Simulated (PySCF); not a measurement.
# C8H11ClSi (SMILES Cc1cc(Cl)ccc1C[SiH3]): what the fields show

The calculation's input:

```
{"job": {"kind": "nmr", "xc": "PBE0", "basis": "pcSseg-1"}, "charge": 0, "multiplicity": 1}
C     -0.013431     1.547821    -1.624315
C      0.635664     0.645810    -0.618441
C      1.985702     0.348005    -0.741794
C      2.611057    -0.480179     0.172955
Cl     4.295881    -0.838527    -0.012887
C      1.904539    -1.023587     1.230846
C      0.562214    -0.721105     1.355462
C     -0.090513     0.108140     0.449899
C     -1.549968     0.365018     0.622223
Si    -2.588659    -0.980800    -0.254426
H      0.691087     1.815702    -2.407004
H     -0.873776     1.061711    -2.080545
H     -0.360199     2.465987    -1.149805
H      2.557148     0.761264    -1.559113
H      2.394468    -1.669651     1.941887
H      0.002675    -1.139711     2.180015
H     -1.796599     0.347544     1.684801
H     -1.819344     1.350558     0.246015
H     -2.288282    -1.002598    -1.686551
H     -4.002958    -0.663162    -0.048972
H     -2.265627    -2.281298     0.330372
```

Command:

```sh
OMP_NUM_THREADS=1 python probes_run.py task.json out
```

Geometry: GFN2-xTB.

Computed with PBE0/pcSseg-1, SCF density, gas phase, non-relativistic (PySCF).

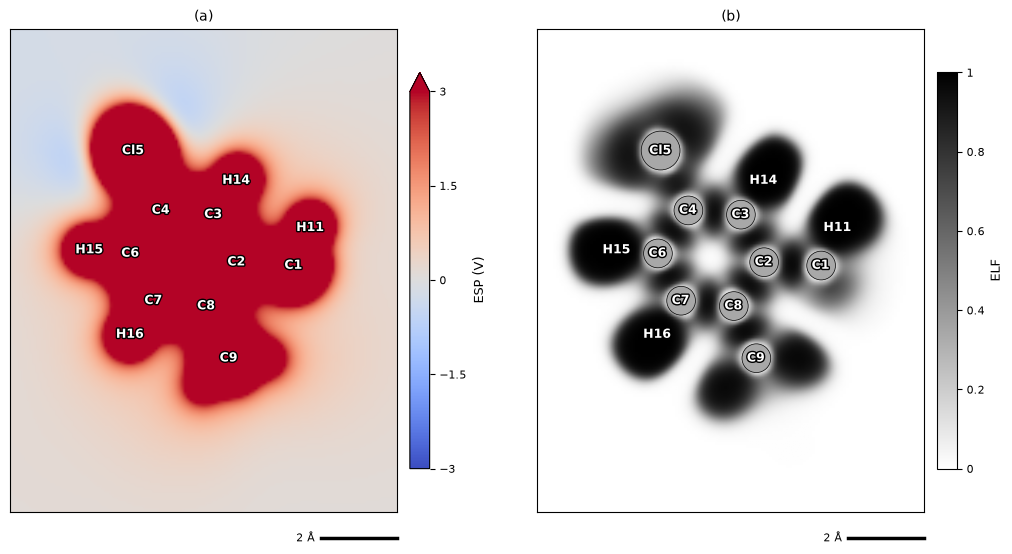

Figure 1. (a) electrostatic potential; (b) electron localisation function on the plane of atoms C2, C8 and C7. Grey discs cover the atomic cores in the ELF map.

What does the map show?

The plane passes through C, Cl and H nuclei. C–C (1.38 Å): the ELF peaks at about 0.95 between the atoms (localised, covalent bonding). C–Cl (1.73 Å): the ELF peaks at about 0.90 between the atoms; a covalent bond. C–H (1.08 Å): the ELF climbs to about 1 towards the hydrogen, as it does in any bond to H (an ordinary covalent bond to hydrogen). C–C (1.49 Å): the ELF peaks at about 0.95 between the atoms, as expected for a covalent bond. The ELF also peaks beside Cl5, away from the bonds: lone-pair regions. In this plane, outside the dense part of the molecule, the potential is most negative (−0.6 V) near Cl5.

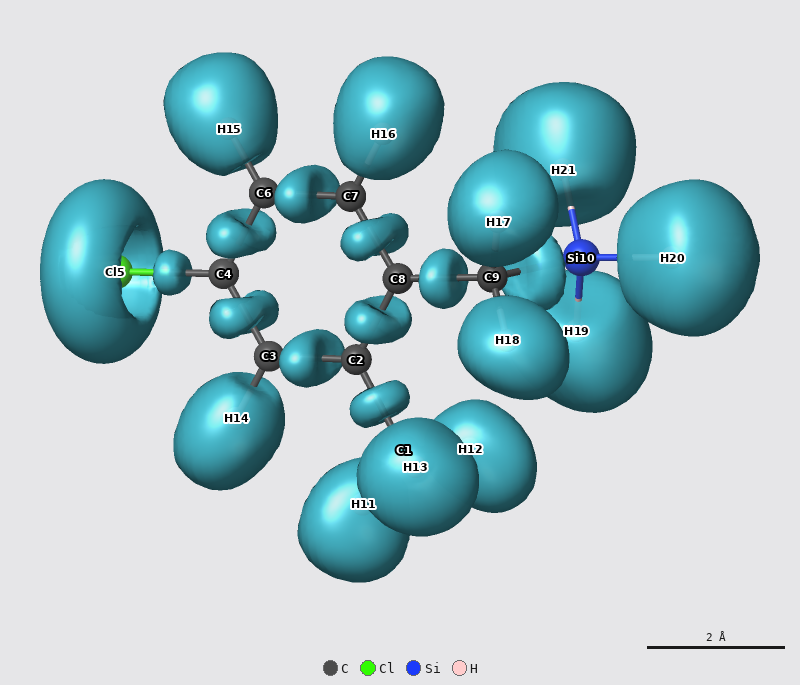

Figure 2. Isosurface of the electron localisation function at 0.8 (cyan), seen at a tilt. Only the valence region is drawn (cores and ρ < 0.01 e/Å³ removed).

What do the ELF domains correspond to?

The ELF exceeds this value in eight regions between bonded C–C atoms (shared pairs), one region between bonded C–Cl atoms (shared pairs), one region between bonded C–Si atoms (shared pairs), eleven regions around hydrogen nuclei and one ring or bowl of non-bonding electrons around Cl.

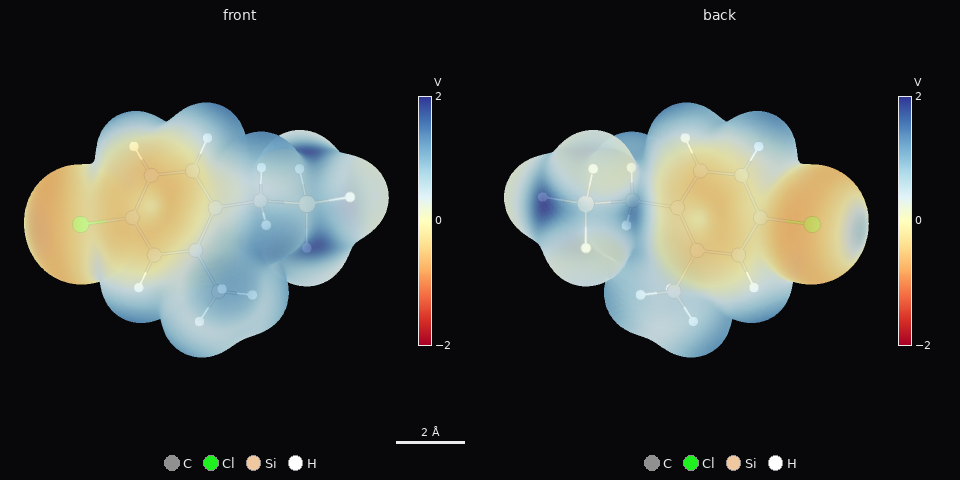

Figure 3. The electrostatic potential painted on the density surface at 0.004 e/bohr³, seen from the front and from behind; the colour scale runs from red (negative) to blue (positive).

Where is the surface potential most negative and most positive?

The most negative region (about −0.7 V) lies over Cl5, the most positive (about +1.8 V) over Si10. Cl5 shows a σ-hole: about +0.7 V at the tip opposite its bond, against about −0.6 V on its flanks.

What dipole moment does the calculation give?

Its dipole moment is 2.36 D.

Timing: the PBE0/pcSseg-1 NMR shielding run behind this (21 atoms in its input) took 2.1 min (wall time) on one thread of Arm Neoverse N1, with a peak memory of 1.1 GiB. The host was shared, so the time is rough.
